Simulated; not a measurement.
This input was run:

```
crystal:
  lattice:
    - [0.0, 4.762798, 0.0]
    - [4.762798, 0.0, 0.0]
    - [2.381399, 2.381399, -5.806332]
  atoms:
    - { symbol: Ge, position: [0.386, 0.386, 0.228] }
    - { symbol: Ge, position: [0.614, 0.614, 0.772] }
    - { symbol: Tl, position: [0.75, 0.25, 0.5] }
    - { symbol: Tl, position: [0.25, 0.75, 0.5] }
    - { symbol: Sr, position: [0.0, 0.0, 0.0] }
  symmetry: { tolerance: 0.0003 }
kpoints:
  mp_grid: { grid: [8, 8, 6], shift: [0, 0, 0] }
  band_path:
    path:
      - [0.0, 0.0, 0.0]
      - [0.5, 0.5, 0.5]
      - [0.5, 0.5, 0.25]
      - [0.0, 0.5, 0.0]
      - [0.0, 0.0, 0.0]
      - [0.0, 0.0, -0.5]
      - [0.0, 0.4158933, -0.29205335]
    npoints: 8
magnetization:
  spin_polarized: false
scf:
  occupations: { method: fermi_dirac }
  lower_state_search: "off"
  max_iter: 200
hamiltonian:
  pseudopotentials: { kind: paw }
  xc: pbe
basis:
  ecutwfc: 420
  fft_grid_basis: typed
output:
  forces: true
  stress: true
  eigenvalues: true
  bader: true
  populations: true
  elf: true
  write_potential: true
  volumetric_format: npy
  dos:
    e_range: [-12, 8]
    de: 0.05
    projected: { site_lists: { Ge: [Ge], Sr: [Sr], Tl: [Tl] } }
checkpoint:
  read: saved_state
```

What will the band structure and density of states look like? The path is Γ–X–P–N–Γ–M–S.

A metal: 2 bands cross the Fermi level along this path. The last band that the electron count would fill rises to 0.54 eV above the Fermi level between Γ and X, leaving holes there, and the next band dips to 0.30 eV below it between N and Γ, holding electrons: an overlap of 0.84 eV. Bands cross the Fermi level on Γ–X, P–N, N–Γ, Γ–M and M–S, and not on X–P. At Γ the nearest levels lie 0.08 eV below and 0.30 eV above the Fermi level.

The structure was built from a prototype or by substitution, so it need not be a known phase. The atoms aren't at rest in this cell (largest force 0.9 eV/Å), so the relaxed material can differ. Spin-orbit coupling is left out, which matters for Tl.

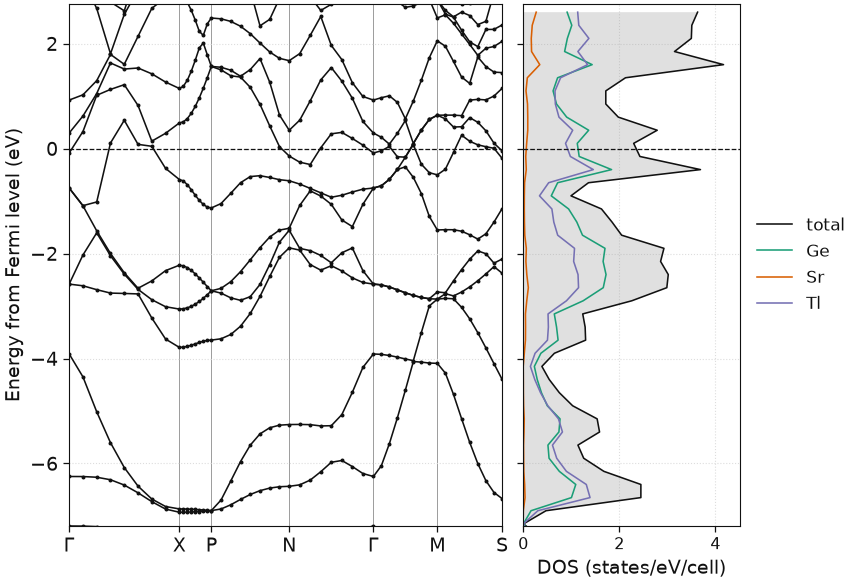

Band structure and density of states. Energies are counted from the Fermi level. The path runs straight from each named point to the next. The partial curves are projected on Löwdin-orthogonalised atomic shells.

Source: calculation with the program.

The run behind this (5 atoms in its input) needed 72 s of wall time on one thread (processor not recorded). The program was a development build.
